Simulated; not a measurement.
# States layer by layer in 1T-VO₂ under ZrGe₂N₄

The density of states of 1T-VO₂ under ZrGe₂N₄, projected onto the atoms of each layer (PBE-D3(BJ), 18 × 18 k-points in the plane). Symbols along the top name the layers, the dashed line is the Fermi level. The brightest or darkest 1 % of values share one colour.

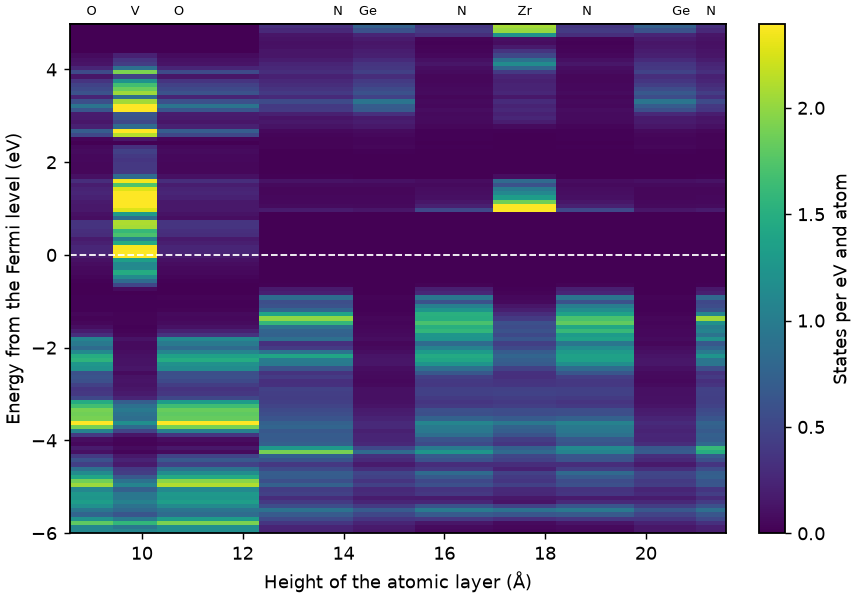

Within 1 eV of the Fermi level the V layer at 9.9 Å has the most states, 1.41 per eV and atom, and the Ge layers at 14.5 and 20.7 Å the fewest, 0.01. Both sheets share one cell in the plane, so at least one of them is strained.

Values given without a source come from calculations.

Cost of the run (SCF, bands and DOS, PBE-D3(BJ), spin-polarised, ZrVGe2N4O2, 10 atoms, k-mesh 18×18×1, cutoff 420 eV): 2.8 min of wall time on 4 threads of Arm Neoverse V1, shared host.
